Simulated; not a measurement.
**VMo2S4: from a guess to a relaxed structure**

The task: take a trial cell of VMo2S4 to zero force and stress.

Method: DFT PBE, scalar-relativistic, plane waves, PAW.

## Step 1: The starting structure

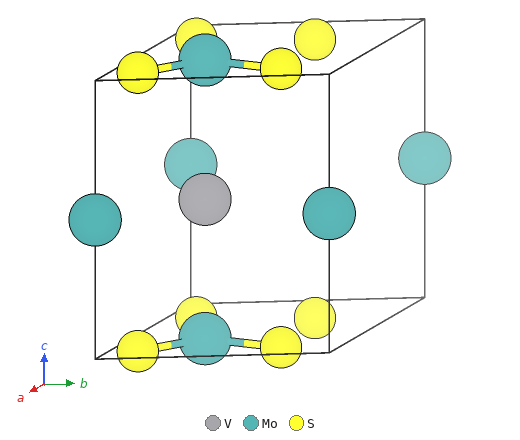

The starting structure, seen slightly off an axis (vanadium grey, molybdenum teal, sulfur yellow). Atoms on the faces are drawn again on the opposite ones.

As a file:

```
CELL_PARAMETERS angstrom
5.47708 0.00000 0.00000
-2.73854 4.74329 0.00000
0.00000 0.00000 6.70725
ATOMIC_POSITIONS crystal
V 0.66667 0.33333 0.50000
Mo 0.00000 0.00000 0.50000
Mo 0.66667 0.33333 0.00000
S 0.33333 0.66667 0.00000
S 0.87061 0.12939 0.00000
S 0.87061 0.74122 0.00000
S 0.25878 0.12939 0.00000
```

Recipe of the guess: random cell by space group and Wyckoff sites (P-6m2, No. 187). The dimensions are guesses.

## Step 2: The guess as it stands, on a coarse mesh

Contents of input.yaml:

```yaml
crystal:
  lattice:
    - [5.47707966, 0.0, 0.0]
    - [-2.73853983, 4.74329012, 0.0]
    - [0.0, 0.0, 6.70724637]
  atoms:
    - { symbol: V, position: [0.66666667, 0.33333333, 0.5], spin: 2.0 }
    - { symbol: Mo, position: [0.0, 0.0, 0.5], spin: 1.0 }
    - { symbol: Mo, position: [0.66666667, 0.33333333, 0.0], spin: -1.0 }
    - { symbol: S, position: [0.33333333, 0.66666667, 0.0] }
    - { symbol: S, position: [0.87061237, 0.12938763, 0.0] }
    - { symbol: S, position: [0.87061237, 0.74122475, 0.0] }
    - { symbol: S, position: [0.25877525, 0.12938763, 0.0] }
basis:
  ecutwfc: 420
kpoints:
  mp_grid: { grid: [6, 6, 4] }
hamiltonian:
  xc: pbe
scf:
  occupations: { method: gaussian, width: 0.1 }
  lower_state_search: "off"
output:
  forces: true
  stress: true
  eigenvalues: true
  populations: true
magnetization:
  spin_polarized: true
```

Command:

```console
> dft run input.yaml --threads 1 --pin off --max-ram 2560MiB --backend cpu --events-out ev --progress --plain --runs-dir out
```

Log (excerpt; [...] marks lines left out):

```text
[...]
SCF converged after 42 iterations
an eigenvalue changed by more than its tolerance at an iteration that met the thresholds in force, so the SCF went on 2 times, its first undamped step at iteration 40: the last check found none over its tolerance
Magnetization: 1.3035 μB (33.1517 up, 31.8483 down)
Absolute magnetization: 7.6194 μB (∫|ρ↑−ρ↓|, with the PAW one-centre terms)
Spin contamination: 3.0601 ħ² per cell (⟨S²⟩ above its minimum at these occupations)
[...]
Free energy (F): -16416.943796 eV
[...]
E sigma→0 (E₀):  -16416.917691 eV
Entropy (-TS):   -0.052211 eV (-7.459 meV/atom)
Fermi energy:    7.064255 eV
[...]
--- Forces (eV/Å), atoms counted from 1 ---
[...]
  atom   5  S      4.83135784    -2.78938575     0.00000000
  atom   6  S      0.00000000     5.57877150     0.00000000
  atom   7  S     -4.83135784    -2.78938575     0.00000000
[...]
--- Stress (GPa, compression-positive) ---
       29.033047       0.000000      -0.000000
        0.000000      29.033047      -0.000000
       -0.000000      -0.000000      -6.457521
  P = ⅓ Tr σ = 17.2029 GPa (172.029 kbar)
--- Band table (eV; the first three rows and the last of 42) ---
[...]
--- Löwdin populations: 7 sites ---
  site symbol       q [e]    m [muB]
     0      V     12.5106    -3.4117
     1     Mo     14.0676     4.5416
     2     Mo     14.3688     0.1633
     3      S      6.3924     0.0030
     4      S      5.6446     0.0070
     5      S      5.6446     0.0070
     6      S      5.6446     0.0070
  spilling = 0.011178 (of n_electrons = 65.000000)
```

Wall time 44 s (1 thread of Intel Xeon 6975P-C (Granite Rapids), shared host); peak memory 0.57 GiB.

Per atom:

| atom | moment in the atom's sphere (μB) | Löwdin electrons |
| --- | --- | --- |
| V1 | -2.89 | 12.51 |
| Mo2 | 3.52 | 14.07 |
| Mo3 | 0.09 | 14.37 |
| S4 | 0.00 | 6.39 |
| S5 | 0.01 | 5.64 |
| S6 | 0.01 | 5.64 |
| S7 | 0.01 | 5.64 |

The Löwdin counts miss 0.73 of the 65 electrons, which the atomic orbitals do not span, so they are no charges.

From the probe: pressure 17.2 GPa, largest force 5.58 eV/Å, gap on this mesh none (metal). A cheap, loose relaxation comes first.

## Step 3: Coarse relaxation

input.yaml, as its differences from that of step 2:

```diff
@@ -29 +29,6 @@
   spin_polarized: true
+relax:
+  adjacent_minimum: "off"
+  f_tol: 0.04
+  max_steps: 70
+  cell: { stress_tol: 0.4 }
```

Command:

```console
> dft run input.yaml --threads 1 --pin off --max-ram 2560MiB --backend cpu --events-out ev --progress --plain --runs-dir out
```

Log:

```text
Warning: RAYON_NUM_THREADS=1 ignored (pool sized by the plan → 1); use --threads N
Engine: dft, x86_64-unknown-linux-gnu
Pseudopotentials: kind: paw
Pseudopotential: V, paw, valence charge 13, recommended cutoff 420 eV (normal), V.paw
Pseudopotential: Mo, paw, valence charge 14, recommended cutoff 420 eV (normal), Mo.paw
Pseudopotential: S, paw, valence charge 6, recommended cutoff 420 eV (normal), S.paw
Functional definition: PBE
  parameter kappa = 0.804
  parameter beta = 0.06672455060314922
  exchange = pbe_x(kappa = kappa, mu = beta*pi^2/3)
  correlation = pbe_c(beta = beta)
Crystal: 7 atoms, lattice volume = 174.250 Å³
Basis set: ecut = 420 eV, 3377 PW (Γ), exchange–correlation on 80×80×90 points (8 copies of the dense FFT grid, shifted against one another)
Bands: 42, of which v1, the nominal top of the filled ones, is band 33 counted from 1 (32 counted from 0)
Symmetry: 12 space group operations
Space group: P-6m2 (ITA 187), of the structure as read, at distance tolerance 5.6e-5 Å
Magnetic group: BNS 187.209 (UNI 1439), of the structure as read, at distance tolerance 5.6e-5 Å
k-points: 21 of 144 (time reversal used)
Non-local potential: V, projectors of the file, l = 0: 3, l = 1: 2, l = 2: 3, l = 3: 1
Non-local potential: Mo, projectors of the file, l = 0: 3, l = 1: 2, l = 2: 2, l = 3: 1
Non-local potential: S, projectors of the file, l = 0: 2, l = 1: 2, l = 2: 2
PAW form: soft (Blöchl's): semilocal exchange-correlation on the pseudo side does not see the compensation charge
PAW one-centre angular grid: V, 590 points (default); XC on 64 Gauss nodes
PAW one-centre angular grid: Mo, 590 points (default); XC on 64 Gauss nodes
PAW one-centre angular grid: S, 110 points (default); XC on 64 Gauss nodes
Initial density: superposition of atomic densities (chi_scale 0.1, normalization cell, long waves kept (reshape's long-wave potential 0.13 eV rms))
Starting moments: Σ|m| = 4 μB on 3 of 7 sites
Initial wavefunctions: pseudopotential atomic-orbital guess
Functional: x = pbe(κ = 0.804, μ = 0.2195149727645171), c = pbe(β = 0.06672455060314922)
SCF iter   1: F=—  HF=-16435.644713 eV  |F-HF|=—  |Δ(HF+E_count)|=         —  Δρ=1.95e-1 (↑1.33e-1 ↓1.95e-1)  dr2=3.52e2  dr2_m=3.02e0  M=0.375 μB ∫|m|=0.844 μB  β_m=0.30  ethr=3.10e-3  ⟨swp⟩=5.7  Hψ=6805  notcnv=0
preconditioner: auto → Kerker (q_TF=auto, 2.315 Å⁻¹)  [metal: Δε(μ)=0.036 eV  Ē_g=6.831 eV  σ=0.100 eV  W_gap=0.20  n_scr=40 (ndim 8)  ℏωp=18.0 eV  f_vac=0.052  D(μ)=3.56/eV (n_scr^D=22)]
spin=Collinear: Kerker preconditioning applied to the charge; magnetization (m = ρ↑ − ρ↓) channel mixes plain (no charge-response kernel on spin).
SCF iter   2: F=—  HF=-16438.295246 eV  |F-HF|=—  |Δ(HF+E_count)|=    2.65e0  Δρ=1.42e-1 (↑1.42e-1 ↓9.80e-2)  dr2=1.71e2  dr2_m=2.05e0  M=-0.010 μB ∫|m|=0.596 μB  β_m=0.30  ethr=3.10e-3  ⟨swp⟩=4.8  Hψ=5285  notcnv=0  defer=90
SCF iter   3: F=—  HF=-16421.002295 eV  |F-HF|=—  |Δ(HF+E_count)|=    1.73e1  Δρ=9.65e-2 (↑9.65e-2 ↓5.47e-2)  dr2=6.22e1  dr2_m=9.19e-1  M=0.964 μB ∫|m|=1.380 μB  β_m=0.30  ethr=3.10e-3  ⟨swp⟩=4.1  Hψ=4303  notcnv=0  defer=98
SCF iter   4: F=—  HF=-16417.276543 eV  |F-HF|=—  |Δ(HF+E_count)|=    3.73e0  Δρ=7.00e-2 (↑7.00e-2 ↓4.35e-2)  dr2=3.29e1  dr2_m=3.96e-1  M=1.107 μB ∫|m|=1.583 μB  β_m=0.30  ethr=3.10e-3  ⟨swp⟩=3.3  Hψ=3829  notcnv=0  defer=109
SCF iter   5: F=—  HF=-16447.313376 eV  |F-HF|=—  |Δ(HF+E_count)|=    3.00e1  Δρ=2.03e-1 (↑1.85e-1 ↓2.03e-1)  dr2=4.38e2  dr2_m=3.63e-1  M=0.329 μB ∫|m|=0.501 μB  β_m=0.30  ethr=3.10e-3  ⟨swp⟩=4.7  Hψ=6647  notcnv=0  defer=79
SCF iter   6: F=—  HF=-16415.593477 eV  |F-HF|=—  |Δ(HF+E_count)|=    3.17e1  Δρ=3.39e-2 (↑3.39e-2 ↓2.39e-2)  dr2=9.70e0  dr2_m=6.79e-2  M=0.917 μB ∫|m|=1.211 μB  β_m=0.30  ethr=3.10e-3  ⟨swp⟩=4.1  Hψ=4656  notcnv=0  defer=93
SCF iter   7: F=—  HF=-16415.568106 eV  |F-HF|=—  |Δ(HF+E_count)|=   2.54e-2  Δρ=3.55e-2 (↑3.55e-2 ↓3.40e-2)  dr2=1.96e1  dr2_m=2.41e-2  M=1.117 μB ∫|m|=1.364 μB  β_m=0.30  ethr=3.10e-3  ⟨swp⟩=2.6  Hψ=2624  notcnv=0  defer=79
[... 43 lines left out ...]
relax step  10: F+E_penalty+E_count = -16425.30418471 eV  Δ(F+E_penalty+E_count) = +8.667e-2 eV  max|allowed force component| = 1.504e0 eV/Å  Δτ_max = 0.0778 Å  P = +0.145 GPa  Ω = 167.175 Å³  energy of the carried Pulay correction = +9.255e-4 eV  (20 SCF iters, dr2 threshold 7.00e-7 eV, rejected (line search))
relax step  15: F+E_penalty+E_count = -16425.66464733 eV  Δ(F+E_penalty+E_count) = -3.991e-2 eV  max|allowed force component| = 3.651e-2 eV/Å  Δτ_max = 0.0117 Å  P = +0.545 GPa  Ω = 165.852 Å³  energy of the carried Pulay correction = -4.766e-4 eV  (16 SCF iters, dr2 threshold 7.00e-7 eV, accepted)
relax step  17: F+E_penalty+E_count = -16425.67169477 eV  Δ(F+E_penalty+E_count) = -8.279e-4 eV  max|allowed force component| = 7.454e-4 eV/Å  Δτ_max = 0.0000 Å  P = -0.024 GPa  Ω = 168.675 Å³  stress off target by 1.47e-1 GPa  SCF on the basis re-selected at this cell (its energy is not comparable with the rows above)  (8 SCF iters)
[... 1 line left out ...]
SCF converged after 8 iterations
Magnetization: -1.3197 μB (31.8401 up, 33.1599 down)
Absolute magnetization: 6.6628 μB (∫|ρ↑−ρ↓|, with the PAW one-centre terms)
Spin contamination: 2.4763 ħ² per cell (⟨S²⟩ above its minimum at these occupations)
Per-site moments (μB) at R_I (Å): [(-1.5863448989949278, 0.8763490471980392), (1.8011236791542622, 1.1004239657866977), (0.19045892435813794, 0.8763490471980392), (-1.3454062794415291, 1.403475392308452), (-0.09077373499349944, 0.9468911057231738), (-0.09077373499349942, 0.946891105723174), (-0.09077373499349913, 0.9468911057231733)]
Free energy (F): -16425.671695 eV
Harris-Foulkes:  -16425.671695 eV  (|F-HF|=3.64e-11)
Internal energy: -16425.623298 eV  (E = F + TS)
E sigma→0 (E₀):  -16425.647497 eV
Entropy (-TS):   -0.048396 eV (-6.914 meV/atom)
Fermi energy:    6.966918 eV
--- Per-component energies (eV) ---
  E_band       = -760.788139
  E_kinetic    = 1643.557892
  E_local      = -6297.924966  (includes V_loc(G=0)·N_el)
  E_nonlocal   = 370.119005
  E_hartree    = 2501.785682
  E_xc         = -877.181383
  E_vxc        = -961.390902  (∫ρ·V_xc dr)
  E_paw        = -9925.031526  (= ΣΔE_a)
  E_vpaw       = -518.720835  (= ΣTr[D̂ρ^β])
  E_aug_tail   = 0.000346  (compensation charges beyond the density's cutoff)
  E_ewald      = -3840.948349
  E_smearing   = -0.048396  (= −TS)
  E_closure    = 0.000000  (closes the sum)
  Σ components = -16425.671695   (vs F -16425.671695, Δ=0.00e0)
--- Forces (eV/Å), atoms counted from 1 ---
  atom   1  V      0.00000000    -0.00000000    -0.00000000
  atom   2  Mo     0.00000000     0.00000000     0.00000000
  atom   3  Mo     0.00000000    -0.00000000    -0.00000000
  atom   4  S      0.00000000     0.00000000     0.00000000
  atom   5  S     -0.00064556     0.00037271    -0.00000000
  atom   6  S     -0.00000000    -0.00074543    -0.00000000
  atom   7  S      0.00064556     0.00037271    -0.00000000
  max |Σ_I F_I| component: 1.87e-16 eV/Å
--- Stress (GPa, compression-positive) ---
        0.037723       0.000000       0.000000
        0.000000       0.037723      -0.000000
        0.000000      -0.000000      -0.147483
  P = ⅓ Tr σ = -0.0240 GPa (-0.240 kbar)
--- Band table (eV; the first three rows and the last of 42) ---
[... 4 lines left out ...]
--- Relaxed structure (15 steps of the walk, 14 accepted, 2 SCFs on fresh bases) ---
  F+E_penalty+E_count = -16425.67169477 eV   max|allowed force component| = 7.454e-4 eV/Å   (the final SCF, on the basis selected at the relaxed cell)
  cell:  # Å, volume = 168.6748 Å³
    - [6.7704603380637165, 1.4359410110267585e-16, 1.2669121722398947e-33]
    - [-3.3852301690318582, 5.863390648078157, 6.8179471031502624e-34]
    - [1.5514640281947734e-33, 1.8598295493266543e-33, 4.2489650773238266]
  atoms:
    - { symbol: V, position: [0.6666666666666666, 0.3333333333333333, 0.5] }
    - { symbol: Mo, position: [4.158029182318062e-17, -6.262008699284723e-20, 0.5] }
    - { symbol: Mo, position: [0.6666666666666666, 0.3333333333333333, 0.0] }
    - { symbol: S, position: [0.3333333333333334, 0.6666666666666666, -4.276423536147513e-50] }
    - { symbol: S, position: [0.8624146329380536, 0.13758536706194652, -4.276423536147513e-50] }
    - { symbol: S, position: [0.8624146329380535, 0.7248292658761071, -4.276423536147513e-50] }
    - { symbol: S, position: [0.2751707341238931, 0.13758536706194655, 0.0] }
--- Löwdin populations: 7 sites ---
  site symbol       q [e]    m [muB]
     0      V     12.3634    -2.2455
     1     Mo     13.4681     2.4202
     2     Mo     13.8756     0.3253
     3      S      6.2887    -1.4959
     4      S      6.2052    -0.1161
     5      S      6.2052    -0.1161
     6      S      6.2052    -0.1161
  spilling = 0.005976 (of n_electrons = 65.000000)
```

It took 5.8 min on 1 thread of Intel Xeon 6975P-C (Granite Rapids), shared host; peak memory 0.59 GiB.

Step by step:

```csv
step,E - E(step 1) (eV/cell),largest force component (eV/Å),pressure (GPa),volume (Å³)
1,0.0000,5.5787,17.20,174.25
2,-2.5840,0.8584,4.63,188.34
3,-3.5548,1.5201,1.39,188.44
4,-4.5093,1.0487,0.08,186.14
5,-5.4156,0.3456,-0.33,181.86
6,-6.3633,0.0722,-0.56,176.36
7,-7.2762,0.4280,-0.24,170.04
8,-8.0458,0.4925,-0.24,162.76
9,-8.4471,0.2927,2.15,154.58
10,-8.3604,1.5045,0.14,167.18
11,-8.5263,0.1944,0.95,158.74
12,-8.5350,0.0513,-0.66,163.21
13,-8.5383,0.0070,0.04,161.56
14,-8.6809,0.0060,1.28,161.56
15,-8.7209,0.0365,0.55,165.85
16,-8.7271,0.0007,-0.03,168.67
17,-8.7279,0.0007,-0.02,168.67
```

Step 1 is the start. Steps 14, 17 each repeat the geometry before them on a plane-wave basis chosen anew, so the energy can jump there without any move. Step 10 was tried and not accepted.

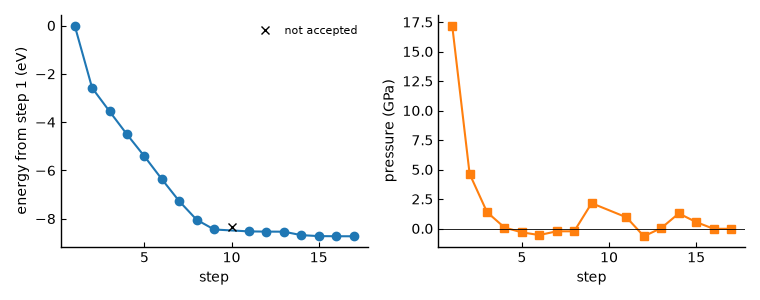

Energy and pressure along the relaxation.

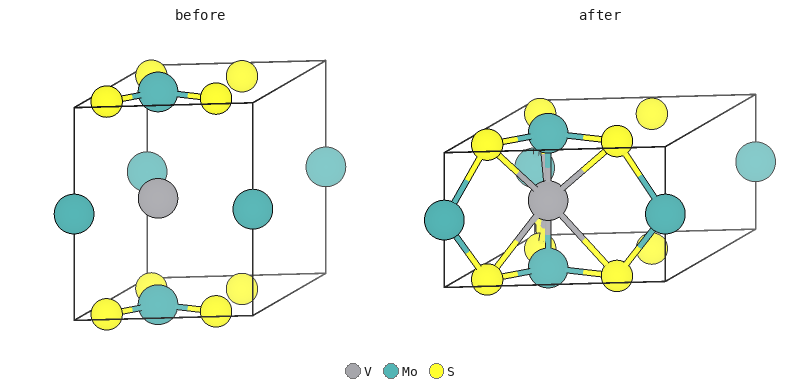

Before and after, at one scale.

|  | before | after | change |
| --- | --- | --- | --- |
| a (Å) | 5.477 | 6.770 | +23.6 % |
| b (Å) | 5.477 | 6.770 | +23.6 % |
| c (Å) | 6.707 | 4.249 | -36.7 % |
| volume (Å³/atom) | 24.89 | 24.10 | -3.2 % |
| shortest distance (Å) | 1.935 | 2.124 | +9.8 % |
| space group (0.01 Å) | P-6m2 | P-6m2 | same |

Forces and stress were held to the start's 12 operations: a distortion of lower symmetry was not tested.

Site by site:

```
atom  moment in the atom's sphere (μB)  Löwdin electrons
  V1                             -1.59             12.36
 Mo2                              1.80             13.47
 Mo3                              0.19             13.88
  S4                             -1.35              6.29
  S5                             -0.09              6.21
  S6                             -0.09              6.21
  S7                             -0.09              6.21
```

The Löwdin counts miss 0.39 of the 65 electrons, which the atomic orbitals do not span, so they are no charges.

(Continued in part 2 of 3.)
